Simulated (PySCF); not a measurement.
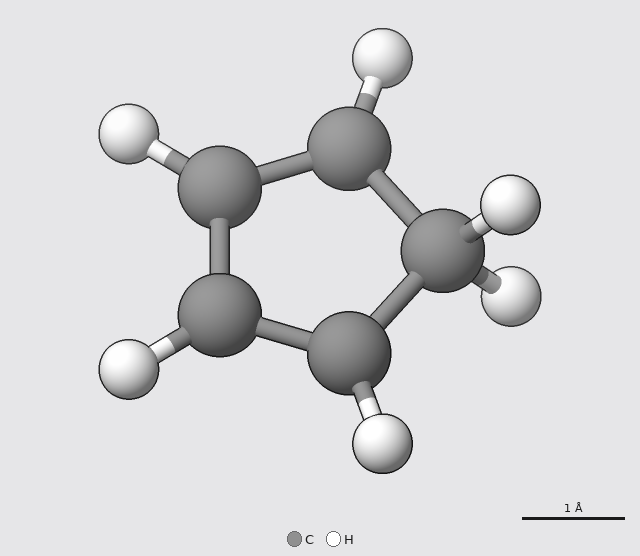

A ball-and-stick model of a molecule.

The geometry was computed by an optimisation with PBE0-D3(BJ)/def2-SVP. No frequency run is at hand to confirm it as a minimum.

Identify the structure.

It has 11 atoms: 5 carbon and 6 hydrogen (C5H6). SMILES: `C1=CCC=C1`. Independent rings (smallest set): 1 of 5 members. Among its groups: alkene. This geometry has C2v symmetry. Coordination: 4 C trigonal planar; 1 C tetrahedral.

Run time: the PBE0-D3(BJ)/def2-SVP geometry optimisation behind this (11 atoms in its input) needed 8.4 s on one thread (processor not recorded).
